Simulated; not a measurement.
**Mn: one candidate structure**

Aim: relax Mn from this start, lonsdaleite type (P6_3/mmc, No. 194), and see where it ends.

Method: DFT PBE, scalar-relativistic, plane waves, PAW.

## 1. The structure to begin with

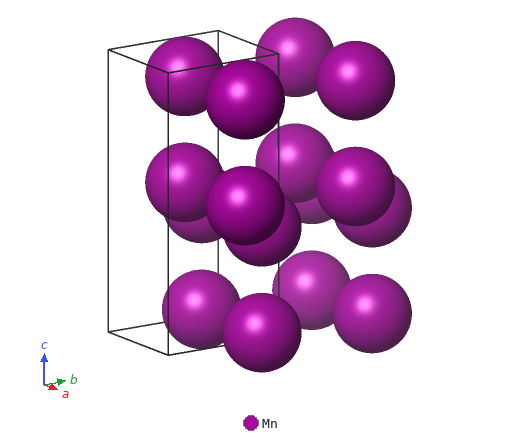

Start, viewed slightly off an axis; manganese purple. 2×2×1 cells are drawn.

Structure file:

```cif
data_structure
_symmetry_space_group_name_H-M 'P6_3/mmc'
_symmetry_Int_Tables_number 194
_cell_length_a 3.3348
_cell_length_b 3.3348
_cell_length_c 5.5024
_cell_angle_alpha 90.000
_cell_angle_beta 90.000
_cell_angle_gamma 120.000
_cell_volume 52.99
loop_
_atom_site_label
_atom_site_type_symbol
_atom_site_symmetry_multiplicity
_atom_site_Wyckoff_symbol
_atom_site_fract_x
_atom_site_fract_y
_atom_site_fract_z
_atom_site_occupancy
Mn1 Mn 4 f 0.33333 0.66667 0.43750 1
```

## 2. Quick check of gap, pressure and forces

Input file input.yaml:

```yaml
crystal:
  lattice:
    - [3.3348014867, 0.0, 0.0]
    - [-1.6674007433, 2.888022804, 0.0]
    - [0.0, 0.0, 5.502422453]
  atoms:
    - { symbol: Mn, position: [0.3333333333, 0.6666666667, 0.4375], spin: 4.0 }
    - { symbol: Mn, position: [0.6666666667, 0.3333333333, 0.9375], spin: 4.0 }
    - { symbol: Mn, position: [0.6666666667, 0.3333333333, 0.5625], spin: 4.0 }
    - { symbol: Mn, position: [0.3333333333, 0.6666666667, 0.0625], spin: 4.0 }
basis:
  ecutwfc: 420
kpoints:
  mp_grid: { grid: [6, 6, 4] }
hamiltonian:
  xc: pbe
scf:
  occupations: { method: gaussian, width: 0.1 }
  lower_state_search: "off"
output:
  forces: true
  stress: true
  eigenvalues: true
  populations: true
magnetization:
  spin_polarized: true
```

Output, shortened:

```text
[...]
SCF converged after 13 iterations
Magnetization: 0.0000 μB (30.0000 up, 30.0000 down)
Absolute magnetization: 0.0000 μB (∫|ρ↑−ρ↓|, with the PAW one-centre terms)
Spin contamination: 0.0000 ħ² per cell (⟨S²⟩ above its minimum at these occupations)
Per-site moments (μB) at R_I (Å): [(7.196978335522986e-8, 0.8433622459023457), (7.196978333460948e-8, 0.8433622459023457), (7.196978335443676e-8, 0.8433622459023457), (7.196978334339381e-8, 0.8433622459023457)]
Free energy (F): -15589.298944 eV
[...]
E sigma→0 (E₀):  -15589.293172 eV
Entropy (-TS):   -0.011544 eV (-2.886 meV/atom)
Fermi energy:    15.625356 eV
[...]
--- Forces (eV/Å), atoms counted from 1 ---
  atom   1  Mn    -0.00000000     0.00000000    -0.23553101
  atom   2  Mn     0.00000000    -0.00000000    -0.23553101
  atom   3  Mn     0.00000000    -0.00000000     0.23553101
  atom   4  Mn    -0.00000000     0.00000000     0.23553101
[...]
--- Stress (GPa, compression-positive) ---
       26.031372       0.000000       0.000000
        0.000000      26.031372       0.000000
        0.000000       0.000000      23.789539
  P = ⅓ Tr σ = 25.2841 GPa (252.841 kbar)
--- Band table (eV; the first three rows and the last of 42) ---
[...]
--- Löwdin populations: 4 sites ---
  site symbol       q [e]    m [muB]
     0     Mn     14.8834     0.0000
     1     Mn     14.8834     0.0000
     2     Mn     14.8834     0.0000
     3     Mn     14.8834     0.0000
  spilling = 0.007771 (of n_electrons = 60.000000)
```

Wall time 4.3 s (1 thread of an x86-64 CPU, shared host); peak memory 0.43 GiB.

By site:

```tsv
atom	Löwdin electrons
Mn1	14.88
Mn2	14.88
Mn3	14.88
Mn4	14.88
```

The Löwdin counts miss 0.47 of the 60 electrons, which the atomic orbitals do not span, so they are no charges.

The probe gives pressure 25.3 GPa, largest force 0.24 eV/Å, gap on this mesh none (metal). Stress or forces are large, so a loose relaxation on a coarse mesh comes first.

## 3. Rough relaxation on the coarse mesh

Input file input.yaml:

```yaml
crystal:
  lattice:
    - [3.3348014867, 0.0, 0.0]
    - [-1.6674007433, 2.888022804, 0.0]
    - [0.0, 0.0, 5.502422453]
  atoms:
    - { symbol: Mn, position: [0.3333333333, 0.6666666667, 0.4375] }
    - { symbol: Mn, position: [0.6666666667, 0.3333333333, 0.9375] }
    - { symbol: Mn, position: [0.6666666667, 0.3333333333, 0.5625] }
    - { symbol: Mn, position: [0.3333333333, 0.6666666667, 0.0625] }
basis:
  ecutwfc: 420
kpoints:
  mp_grid: { grid: [6, 6, 4] }
hamiltonian:
  xc: pbe
scf:
  occupations: { method: gaussian, width: 0.1 }
  lower_state_search: "off"
output:
  forces: true
  stress: true
  eigenvalues: true
relax:
  adjacent_minimum: "off"
  f_tol: 0.04
  max_steps: 70
  cell: { stress_tol: 0.4 }
```

Output:

```text
Warning: RAYON_NUM_THREADS=1 ignored (pool sized by the plan → 1); use --threads N
Engine: dft, x86_64-unknown-linux-gnu
Pseudopotentials: kind: paw
Pseudopotential: Mn, paw, valence charge 15, recommended cutoff 420 eV (normal), Mn.paw
Functional definition: PBE
  parameter kappa = 0.804
  parameter beta = 0.06672455060314922
  exchange = pbe_x(kappa = kappa, mu = beta*pi^2/3)
  correlation = pbe_c(beta = beta)
Crystal: 4 atoms, lattice volume = 52.994 Å³
Basis set: ecut = 420 eV, 1039 PW (Γ), exchange–correlation on 48×48×80 points (8 copies of the dense FFT grid, shifted against one another)
Bands: 36, of which v1, the nominal top of the filled ones, is band 30 counted from 1 (29 counted from 0)
Symmetry: 24 space group operations
Space group: P63/mmc (ITA 194), of the structure as read, at distance tolerance 3.8e-5 Å
k-points: 21 of 144
Non-local potential: Mn, projectors of the file, l = 0: 3, l = 1: 2, l = 2: 3, l = 3: 1
PAW form: soft (Blöchl's): semilocal exchange-correlation on the pseudo side does not see the compensation charge
PAW one-centre angular grid: Mn, 590 points (default); XC on 64 Gauss nodes
Initial density: superposition of atomic densities (neutral atoms: chi_scale 0, normalization atom), corrected by the library's trained network
Initial wavefunctions: pseudopotential atomic-orbital guess
Functional: x = pbe(κ = 0.804, μ = 0.2195149727645171), c = pbe(β = 0.06672455060314922)
SCF iter   1: F=—  HF=-15589.314484 eV  |F-HF|=—  |Δ(HF+E_count)|=         —  Δρ=1.41e-2  dr2=8.39e-2  ethr=1.77e-3  ⟨swp⟩=4.7  Hψ=2549  notcnv=0
preconditioner: auto → Kerker (q_TF=auto, 2.785 Å⁻¹)  [metal: Δε(μ)=0.050 eV  Ē_g=3.528 eV  σ=0.100 eV  W_gap=0.28  n_scr=22 (ndim 8)  ℏωp=27.0 eV  f_vac=0.000  D(μ)=2.44/eV (n_scr^D=22)]
SCF iter   2: F=—  HF=-15589.303721 eV  |F-HF|=—  |Δ(HF+E_count)|=   1.08e-2  Δρ=7.33e-3  dr2=2.14e-2  ethr=1.40e-4  ⟨swp⟩=2.5  Hψ=1489  notcnv=0  defer=17
SCF iter   3: F=—  HF=-15589.299411 eV  |F-HF|=—  |Δ(HF+E_count)|=   4.31e-3  Δρ=2.12e-3  dr2=2.57e-3  ethr=3.57e-5  ⟨swp⟩=2.0  Hψ=1088  notcnv=0  defer=17
SCF iter   4: F=—  HF=-15589.298939 eV  |F-HF|=—  |Δ(HF+E_count)|=   4.72e-4  Δρ=8.24e-4  dr2=1.70e-4  ethr=4.28e-6  ⟨swp⟩=2.0  Hψ=1096  notcnv=0  defer=17
SCF iter   5: F=—  HF=-15589.298948 eV  |F-HF|=—  |Δ(HF+E_count)|=   8.48e-6  Δρ=1.75e-4  dr2=9.49e-6  ethr=2.84e-7  ⟨swp⟩=2.5  Hψ=1248  notcnv=0  defer=17
SCF iter   6: F=—  HF=-15589.298944 eV  |F-HF|=—  |Δ(HF+E_count)|=   3.95e-6  Δρ=5.68e-5  dr2=1.79e-6  ethr=1.58e-8  ⟨swp⟩=2.5  Hψ=1379  notcnv=0  defer=17
SCF iter   7: F=—  HF=-15589.298944 eV  |F-HF|=—  |Δ(HF+E_count)|=   1.85e-8  Δρ=1.90e-5  dr2=1.42e-7  ethr=2.99e-9  ⟨swp⟩=2.2  Hψ=969  notcnv=0  defer=17
SCF iter   8: F=-15589.298944 eV  HF=-15589.298944 eV  |F-HF|=7.53e-10  |Δ(HF+E_count)|=   1.98e-8  Δρ=5.97e-6  dr2=1.09e-8  ethr=1.67e-10  ⟨swp⟩=6.4  Hψ=2967  notcnv=0
SCF 1 converged in 8 iterations: F = -15589.298944 eV  dr2 = 1.09e-8
relax step   1: F+E_penalty+E_count = -15589.29894384 eV  Δ(F+E_penalty+E_count) = +0.000e0 eV  max|allowed force component| = 2.355e-1 eV/Å  Δτ_max = 0.0000 Å  P = +25.284 GPa  Ω = 52.994 Å³  (8 SCF iters, dr2 threshold 1.00e-7 eV, accepted)
[... from here on, the SCF cycles and remarks between the steps are left out ...]
relax step   2: F+E_penalty+E_count = -15589.81290154 eV  Δ(F+E_penalty+E_count) = -5.140e-1 eV  max|allowed force component| = 9.596e-2 eV/Å  Δτ_max = 0.0035 Å  P = +2.746 GPa  Ω = 59.302 Å³  energy of the carried Pulay correction = -1.735e-3 eV  (8 SCF iters, dr2 threshold 4.00e-7 eV, accepted)
relax step   3: F+E_penalty+E_count = -15589.82211867 eV  Δ(F+E_penalty+E_count) = -9.217e-3 eV  max|allowed force component| = 6.940e-2 eV/Å  Δτ_max = 0.0025 Å  P = +0.439 GPa  Ω = 60.180 Å³  energy of the carried Pulay correction = -1.961e-3 eV  (6 SCF iters, dr2 threshold 4.00e-7 eV, accepted)
relax step   4: F+E_penalty+E_count = -15589.82409510 eV  Δ(F+E_penalty+E_count) = -1.976e-3 eV  max|allowed force component| = 6.805e-2 eV/Å  Δτ_max = 0.0044 Å  P = -0.169 GPa  Ω = 60.412 Å³  energy of the carried Pulay correction = -2.021e-3 eV  (6 SCF iters, dr2 threshold 4.00e-7 eV, accepted)
relax step   5: F+E_penalty+E_count = -15589.83386577 eV  Δ(F+E_penalty+E_count) = -9.771e-3 eV  max|allowed force component| = 9.295e-2 eV/Å  Δτ_max = 0.0080 Å  P = -0.432 GPa  Ω = 60.466 Å³  energy of the carried Pulay correction = -2.034e-3 eV  (6 SCF iters, dr2 threshold 4.00e-7 eV, accepted)
relax step   6: F+E_penalty+E_count = -15589.88975580 eV  Δ(F+E_penalty+E_count) = -5.589e-2 eV  max|allowed force component| = 1.010e-1 eV/Å  Δτ_max = 0.0188 Å  P = -1.298 GPa  Ω = 60.543 Å³  energy of the carried Pulay correction = -2.054e-3 eV  (6 SCF iters, dr2 threshold 4.00e-7 eV, accepted)
relax step   7: F+E_penalty+E_count = -15590.13255368 eV  Δ(F+E_penalty+E_count) = -2.428e-1 eV  max|allowed force component| = 8.307e-2 eV/Å  Δτ_max = 0.0374 Å  P = -3.778 GPa  Ω = 60.386 Å³  energy of the carried Pulay correction = -2.014e-3 eV  (7 SCF iters, dr2 threshold 4.00e-7 eV, accepted)
relax step   8: F+E_penalty+E_count = -15590.54492763 eV  Δ(F+E_penalty+E_count) = -4.124e-1 eV  max|allowed force component| = 2.101e-1 eV/Å  Δτ_max = 0.0355 Å  P = -4.487 GPa  Ω = 58.546 Å³  energy of the carried Pulay correction = -1.537e-3 eV  (7 SCF iters, dr2 threshold 4.00e-7 eV, accepted)
relax step   9: F+E_penalty+E_count = -15591.08501068 eV  Δ(F+E_penalty+E_count) = -5.401e-1 eV  max|allowed force component| = 2.932e-2 eV/Å  Δτ_max = 0.0341 Å  P = -3.022 GPa  Ω = 54.958 Å³  energy of the carried Pulay correction = -5.620e-4 eV  (7 SCF iters, dr2 threshold 4.00e-7 eV, accepted)
relax step  10: F+E_penalty+E_count = -15591.58273870 eV  Δ(F+E_penalty+E_count) = -4.977e-1 eV  max|allowed force component| = 4.088e-1 eV/Å  Δτ_max = 0.0361 Å  P = -3.326 GPa  Ω = 51.368 Å³  energy of the carried Pulay correction = +4.811e-4 eV  (7 SCF iters, dr2 threshold 4.00e-7 eV, accepted)
relax step  11: F+E_penalty+E_count = -15592.03631048 eV  Δ(F+E_penalty+E_count) = -4.536e-1 eV  max|allowed force component| = 5.127e-1 eV/Å  Δτ_max = 0.0482 Å  P = -2.039 GPa  Ω = 47.329 Å³  energy of the carried Pulay correction = +1.744e-3 eV  (7 SCF iters, dr2 threshold 4.00e-7 eV, accepted)
relax step  12: F+E_penalty+E_count = -15592.38221325 eV  Δ(F+E_penalty+E_count) = -3.459e-1 eV  max|allowed force component| = 7.769e-1 eV/Å  Δτ_max = 0.0651 Å  P = +3.941 GPa  Ω = 43.213 Å³  energy of the carried Pulay correction = +3.140e-3 eV  (7 SCF iters, dr2 threshold 4.00e-7 eV, accepted)
relax step  13: F+E_penalty+E_count = -15592.21339915 eV  Δ(F+E_penalty+E_count) = +1.688e-1 eV  max|allowed force component| = 9.479e-1 eV/Å  Δτ_max = 0.0778 Å  P = +5.859 GPa  Ω = 41.299 Å³  energy of the carried Pulay correction = +3.832e-3 eV  (7 SCF iters, dr2 threshold 4.00e-7 eV, rejected (line search))
relax step  14: F+E_penalty+E_count = -15592.43101953 eV  Δ(F+E_penalty+E_count) = -4.881e-2 eV  max|allowed force component| = 1.889e-1 eV/Å  Δτ_max = 0.0244 Å  P = -5.280 GPa  Ω = 44.181 Å³  energy of the carried Pulay correction = +2.801e-3 eV  (10 SCF iters, accepted)
relax step  15: F+E_penalty+E_count = -15592.43152209 eV  Δ(F+E_penalty+E_count) = -5.026e-4 eV  max|allowed force component| = 3.688e-1 eV/Å  Δτ_max = 0.0148 Å  P = +4.241 GPa  Ω = 43.200 Å³  energy of the carried Pulay correction = +3.145e-3 eV  (6 SCF iters, dr2 threshold 4.00e-7 eV, accepted)
relax step  16: F+E_penalty+E_count = -15592.44583041 eV  Δ(F+E_penalty+E_count) = -1.431e-2 eV  max|allowed force component| = 5.856e-2 eV/Å  Δτ_max = 0.0107 Å  P = -0.040 GPa  Ω = 43.620 Å³  energy of the carried Pulay correction = +2.997e-3 eV  (6 SCF iters, dr2 threshold 4.00e-7 eV, accepted)
relax step  17: F+E_penalty+E_count = -15592.44616444 eV  Δ(F+E_penalty+E_count) = -3.340e-4 eV  max|allowed force component| = 6.867e-3 eV/Å  Δτ_max = 0.0018 Å  P = +0.036 GPa  Ω = 43.618 Å³  energy of the carried Pulay correction = +2.998e-3 eV  (6 SCF iters, dr2 threshold 4.00e-7 eV, accepted)
relax step  18: F+E_penalty+E_count = -15593.07767270 eV  Δ(F+E_penalty+E_count) = -6.315e-1 eV  max|allowed force component| = 2.796e-2 eV/Å  Δτ_max = 0.0000 Å  P = +14.383 GPa  Ω = 43.618 Å³  stress off target by 4.29e1 GPa  SCF on the basis re-selected at this cell (its energy is not comparable with the rows above)  (8 SCF iters)
relax step  19: F+E_penalty+E_count = -15593.46511073 eV  Δ(F+E_penalty+E_count) = -3.874e-1 eV  max|allowed force component| = 1.527e-1 eV/Å  Δτ_max = 0.0204 Å  P = +7.993 GPa  Ω = 44.004 Å³  energy of the carried Pulay correction = -1.756e-4 eV  (7 SCF iters, dr2 threshold 4.00e-7 eV, accepted)
relax step  20: F+E_penalty+E_count = -15593.73121053 eV  Δ(F+E_penalty+E_count) = -2.661e-1 eV  max|allowed force component| = 1.546e-1 eV/Å  Δτ_max = 0.0273 Å  P = +7.753 GPa  Ω = 43.776 Å³  energy of the carried Pulay correction = -1.474e-4 eV  (6 SCF iters, dr2 threshold 4.00e-7 eV, accepted)
relax step  21: F+E_penalty+E_count = -15593.80074954 eV  Δ(F+E_penalty+E_count) = -6.954e-2 eV  max|allowed force component| = 1.243e-1 eV/Å  Δτ_max = 0.0110 Å  P = +2.893 GPa  Ω = 44.467 Å³  energy of the carried Pulay correction = -4.203e-4 eV  (6 SCF iters, dr2 threshold 4.00e-7 eV, accepted)
relax step  22: F+E_penalty+E_count = -15593.80704066 eV  Δ(F+E_penalty+E_count) = -6.291e-3 eV  max|allowed force component| = 4.552e-2 eV/Å  Δτ_max = 0.0049 Å  P = -0.228 GPa  Ω = 44.939 Å³  energy of the carried Pulay correction = -5.727e-4 eV  (6 SCF iters, dr2 threshold 4.00e-7 eV, accepted)
relax step  23: F+E_penalty+E_count = -15593.80720516 eV  Δ(F+E_penalty+E_count) = -1.645e-4 eV  max|allowed force component| = 2.856e-2 eV/Å  Δτ_max = 0.0026 Å  P = -0.154 GPa  Ω = 44.993 Å³  energy of the carried Pulay correction = -5.891e-4 eV  (6 SCF iters, dr2 threshold 4.00e-7 eV, accepted)
relax step  24: F+E_penalty+E_count = -15593.81436627 eV  Δ(F+E_penalty+E_count) = -7.161e-3 eV  max|allowed force component| = 2.969e-2 eV/Å  Δτ_max = 0.0000 Å  P = +0.219 GPa  Ω = 44.993 Å³  stress off target by 9.74e-1 GPa  SCF on the basis re-selected at this cell (its energy is not comparable with the rows above)  (6 SCF iters)
relax step  25: F+E_penalty+E_count = -15593.81465050 eV  Δ(F+E_penalty+E_count) = -2.842e-4 eV  max|allowed force component| = 3.815e-4 eV/Å  Δτ_max = 0.0006 Å  P = +0.024 GPa  Ω = 45.005 Å³  energy of the carried Pulay correction = -7.048e-6 eV  (6 SCF iters, dr2 threshold 4.00e-7 eV, accepted)
relax step  26: F+E_penalty+E_count = -15593.81466236 eV  Δ(F+E_penalty+E_count) = -1.186e-5 eV  max|allowed force component| = 3.811e-4 eV/Å  Δτ_max = 0.0000 Å  P = +0.024 GPa  Ω = 45.005 Å³  stress off target by 1.67e-1 GPa  SCF on the basis re-selected at this cell (its energy is not comparable with the rows above)  (7 SCF iters)
basis re-selected at this cell: Δ(F+E_penalty+E_count) = -1.186e-5 eV, ΔP = -0.000 GPa vs the last step (what re-selecting the basis moved, of the pressure what is left beyond the Pulay correction that the steps carried, after the strain that the cell walked since its last selection, with what the two solves' SCF thresholds leave and, on support functions, any second-order correction that the steps lacked; it is no measure of the basis error at this ecutwfc). This SCF's stress stands 1.67e-1 GPa from its target on what of the cell is left free (relax.cell.stress_tol is 4.00e-1 GPa) and its largest allowed force component is 3.81e-4 eV/Å (relax.f_tol is 4.00e-2 eV/Å): within both
SCF converged after 7 iterations
Free energy (F): -15593.814662 eV
Harris-Foulkes:  -15593.814662 eV  (|F-HF|=9.09e-12)
Internal energy: -15593.782256 eV  (E = F + TS)
E sigma→0 (E₀):  -15593.798459 eV
Entropy (-TS):   -0.032406 eV (-8.102 meV/atom)
Fermi energy:    19.475225 eV
--- Per-component energies (eV) ---
  E_band       = -685.909322
  E_kinetic    = 1239.738177
  E_local      = -6653.413274  (includes V_loc(G=0)·N_el)
  E_nonlocal   = 954.565684
  E_hartree    = 2775.064543
  E_xc         = -461.796535
  E_vxc        = -591.737134  (∫ρ·V_xc dr)
  E_paw        = -5193.058160  (= ΣΔE_a)
  E_vpaw       = -1185.191827  (= ΣTr[D̂ρ^β])
  E_aug_tail   = -0.000037  (compensation charges beyond the density's cutoff)
  E_ewald      = -8254.882653
  E_smearing   = -0.032406  (= −TS)
  E_closure    = -0.000000  (closes the sum)
  Σ components = -15593.814662   (vs F -15593.814662, Δ=0.00e0)
--- Forces (eV/Å), atoms counted from 1 ---
  atom   1  Mn     0.00000000    -0.00000000     0.00038108
  atom   2  Mn     0.00000000     0.00000000     0.00038108
  atom   3  Mn     0.00000000     0.00000000    -0.00038108
  atom   4  Mn    -0.00000000    -0.00000000    -0.00038108
  max |Σ_I F_I| component: 2.95e-17 eV/Å
--- Stress (GPa, compression-positive) ---
       -0.047980      -0.000000       0.000000
       -0.000000      -0.047980       0.000000
        0.000000       0.000000       0.167230
  P = ⅓ Tr σ = 0.0238 GPa (0.238 kbar)
--- Band table (eV; the first three rows and the last of 21) ---
  k-point 0: bands = ["-59.9534", "-59.9150", "-59.6619", "-59.6219", "-29.4780", "-29.2510", "-28.3036", "-28.3036", "-28.2785", "-28.2785", "-28.1374", "-28.1374", "-28.1118", "-28.1118", "-28.0870", "-27.8402", "11.1971", "13.0773", "13.5160", "16.0243", "16.3278", "16.7886", "18.1832", "18.1832", "18.2563", "18.2563", "18.7632", "18.8335", "18.8335", "18.8716", "18.8716", "18.9783", "18.9783", "19.2581", "19.2581", "19.7055"]
[... 3 lines left out ...]
--- Relaxed structure (23 steps of the walk, 22 accepted, 3 SCFs on fresh bases) ---
  F+E_penalty+E_count = -15593.81466236 eV   max|allowed force component| = 3.811e-4 eV/Å   (the final SCF, on the basis selected at the relaxed cell)
  cell:  # Å, volume = 45.0047 Å³
    - [2.5020353052346613, -2.1658769495001173e-11, 0.0]
    - [-1.2510176525985737, 2.166826135509598, 0.0]
    - [0.0, 0.0, 8.30119890832003]
  atoms:
    - { symbol: Mn, position: [0.33333333333333326, 0.6666666666666666, 0.3684920331631234] }
    - { symbol: Mn, position: [0.6666666666666666, 0.3333333333333333, 0.8684920331631232] }
    - { symbol: Mn, position: [0.6666666666666666, 0.3333333333333333, 0.6315079668368765] }
    - { symbol: Mn, position: [0.33333333333333326, 0.6666666666666666, 0.13150796683687654] }
```

Wall time 32 s (1 thread of an x86-64 CPU, shared host); peak memory 0.42 GiB.

Step by step:

| step | E - E(step 1) (eV/cell) | largest force component (eV/Å) | pressure (GPa) | volume (Å³) |
| --- | --- | --- | --- | --- |
| 1 | 0.0000 | 0.2355 | 25.28 | 52.99 |
| 2 | -0.5140 | 0.0960 | 2.75 | 59.30 |
| 3 | -0.5232 | 0.0694 | 0.44 | 60.18 |
| 4 | -0.5252 | 0.0680 | -0.17 | 60.41 |
| 5 | -0.5349 | 0.0930 | -0.43 | 60.47 |
| 6 | -0.5908 | 0.1010 | -1.30 | 60.54 |
| 7 | -0.8336 | 0.0831 | -3.78 | 60.39 |
| 8 | -1.2460 | 0.2101 | -4.49 | 58.55 |
| 9 | -1.7861 | 0.0293 | -3.02 | 54.96 |
| 10 | -2.2838 | 0.4088 | -3.33 | 51.37 |
| 11 | -2.7374 | 0.5127 | -2.04 | 47.33 |
| 12 | -3.0833 | 0.7769 | 3.94 | 43.21 |
| 13 | -2.9145 | 0.9479 | 5.86 | 41.30 |
| 14 | -3.1321 | 0.1889 | -5.28 | 44.18 |
| 15 | -3.1326 | 0.3688 | 4.24 | 43.20 |
| 16 | -3.1469 | 0.0586 | -0.04 | 43.62 |
| 17 | -3.1472 | 0.0069 | 0.04 | 43.62 |
| 18 | -3.7787 | 0.0280 | 14.38 | 43.62 |
| 19 | -4.1662 | 0.1527 | 7.99 | 44.00 |
| 20 | -4.4323 | 0.1546 | 7.75 | 43.78 |
| 21 | -4.5018 | 0.1243 | 2.89 | 44.47 |
| 22 | -4.5081 | 0.0455 | -0.23 | 44.94 |
| 23 | -4.5083 | 0.0286 | -0.15 | 44.99 |
| 24 | -4.5154 | 0.0297 | 0.22 | 44.99 |
| 25 | -4.5157 | 0.0004 | 0.02 | 45.00 |
| 26 | -4.5157 | 0.0004 | 0.02 | 45.00 |

Step 1 is the start. Steps 18, 24, 26 each repeat the geometry before them on a plane-wave basis chosen anew, so the energy can jump there without any move. The walk judges its steps with a correction for the finite basis (Pulay term) that this column leaves out, so accepted steps can climb here and lower ones be refused.

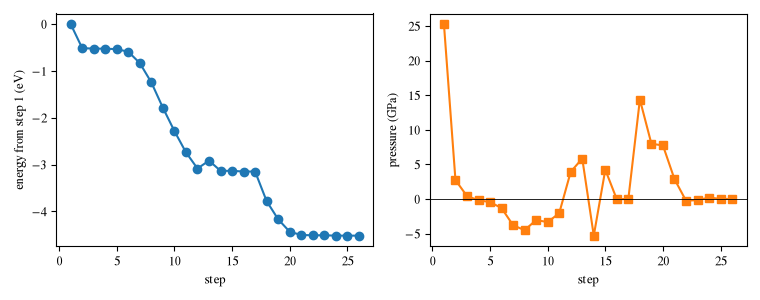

Energy and pressure along the relaxation.

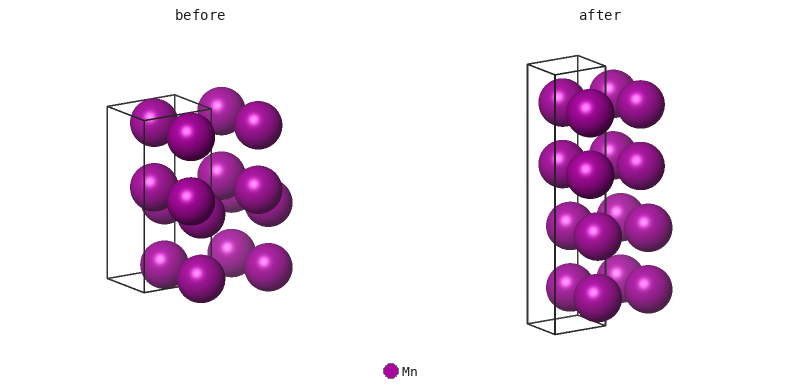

Before and after, at one scale.

|  | before | after | change |
| --- | --- | --- | --- |
| a (Å) | 3.335 | 2.502 | -25.0 % |
| b (Å) | 3.335 | 2.502 | -25.0 % |
| c (Å) | 5.502 | 8.301 | +50.9 % |
| volume (Å³/atom) | 13.25 | 11.25 | -15.1 % |
| shortest distance (Å) | 2.045 | 1.967 | -3.8 % |
| space group (0.01 Å) | P6_3/mmc | P6_3/mmc | same |

Forces and stress were held to the start's 24 operations: a distortion of lower symmetry was not tested.

(Continued in part 2 of 3.)
